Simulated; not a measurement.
# Frequency calculation, with input and output: SiH$_{3}$I

SiH$_{3}$I, computed with HF/STO-3G, RHF.

The geometry was optimised with HF/STO-3G. Figures and captions count atoms from 1; the log counts them from 0 in places.

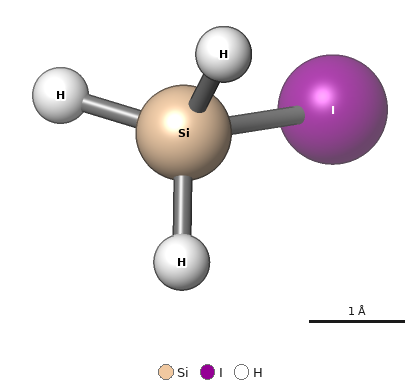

*The input geometry (ball-and-stick view, seen at a tilt).*

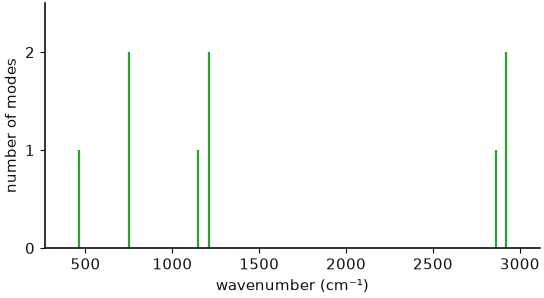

*Harmonic vibrational wavenumbers from the force constants; neighbouring modes closer than 11 cm⁻¹ are counted in one stick.*

9 modes from 462 to 2920 cm⁻¹, none imaginary.

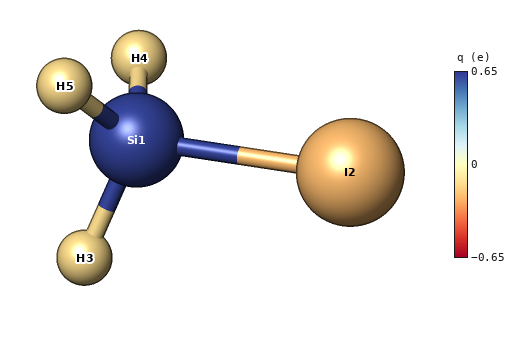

*Mulliken charges, as the colour of each atom (ball-and-stick view, seen at a tilt; atoms are numbered from 1 in the order of the input).*

By element: Si +0.62, I −0.22 and H −0.13 e.

The input and output of the run follow.

**The input**
```yaml
crystal:
  periodic: [false, false, false]
  atoms:
    - symbol: Si
      position_ang: [-0.168408, 0.070671, -0.078389]
    - symbol: I
      position_ang: [1.904058, -0.921592, 0.736356]
    - symbol: H
      position_ang: [-1.117766, 0.095192, 0.981232]
    - symbol: H
      position_ang: [-0.664579, -0.713848, -1.156823]
    - symbol: H
      position_ang: [0.096596, 1.395877, -0.523676]
basis:
  gaussian: {orbitals: STO-3G}
total_charge: 0
hamiltonian: {xc: hf}
phonons: {temperatures: {t_min: 298.15, t_max: 298.15, t_step: 1}}
```

Command:
```bash
dft run in.yaml --threads 1 --pin off --max-ram 3480MiB --events-out events.jsonl --progress --plain --runs-dir runs
```

**Log**
```
Functional definition: HF
  name "HF"
  exchange = exact_x
  correlation = 0
456 factors; integrals over basis functions are off by at most 7.3e-6 eV
mean field evaluation 1: about -194236.2139 eV, gradient 1.2e1 eV
mean field evaluation 2: about -194236.2250 eV, gradient 1.2e1 eV
mean field evaluation 4: about -194237.1011 eV, gradient 5.1e-1 eV
mean field evaluation 8: about -194237.1030 eV, gradient 1.2e-5 eV
mean field -194237.10301334 eV, -7138.0818771031 hartree, gradient 1.4e-5 eV, S^2 0.000000; 0 other end points of the search recorded, 0 dependent functions left out
the calculation of the forces begins
reference -194237.10301334 eV, -7138.0818771031 hartree; 35, 35 occupied and 4, 4 virtual orbitals, 456 factors
these checks for a lower state are left out or cut short: stability, starts, cluster_reference, orbital_swaps, neighbouring_geometries, increment
456 factors; integrals over basis functions are off by at most 7.3e-6 eV
mean field evaluation 16: about -194237.1029 eV, gradient 6.2e-6 eV
mean field -194237.10286124 eV, -7138.0818715135 hartree, gradient 6.2e-6 eV, S^2 0.000000; 0 other end points of the search recorded, 0 dependent functions left out
[... from here on the field's lines of each further geometry are left out, up to the last ...]
the calculation of the forces begins
reference -194237.10299623 eV, -7138.0818764744 hartree; 35, 35 occupied and 4, 4 virtual orbitals, 456 factors
these checks for a lower state are left out or cut short: stability, starts, cluster_reference, orbital_swaps, neighbouring_geometries, increment
456 factors; integrals over basis functions are off by at most 7.3e-6 eV
mean field -194237.10299692 eV, -7138.0818764996 hartree, gradient 6.2e-6 eV, S^2 0.000000; 0 other end points of the search recorded, 0 dependent functions left out
the calculation of the forces begins
reference -194237.10299692 eV, -7138.0818764996 hartree; 35, 35 occupied and 4, 4 virtual orbitals, 456 factors
Total energy: -194237.10301334 eV, -7138.0818771031 hartree
Atom 0 at    -0.168408     0.070671    -0.078389 Å, force     0.000304    -0.000144     0.000120 eV/Å
Atom 1 at     1.904058    -0.921592     0.736356 Å, force    -0.000007     0.000016     0.000009 eV/Å
Atom 2 at    -1.117766     0.095192     0.981232 Å, force    -0.000400    -0.000049     0.000649 eV/Å
Atom 3 at    -0.664579    -0.713848    -1.156823 Å, force    -0.000179    -0.000505    -0.000581 eV/Å
Atom 4 at     0.096596     1.395877    -0.523676 Å, force     0.000283     0.000682    -0.000197 eV/Å
Dipole moment:    -0.460398     0.220432    -0.180993 e Å
Vibrations: 462.01 750.58 750.58 1146.01 1208.79 1208.79 2863.22 2919.65 2919.66 cm⁻¹, zero-point energy 0.882103 eV
```

**Key numbers**

```csv
quantity,value
outcome,converged
total energy,−7138.081877 hartree
basis functions,39
largest force,0.001 eV/Å
zero-point energy,0.032417 hartree
dipole moment,2.60 D
"wavenumbers, lowest and highest",462 and 2920 cm⁻¹
hardware,"1 thread of Arm Neoverse V1, 24 GiB of memory available, shared host"
wall time,9.6 s
peak memory,0.09 GiB
```
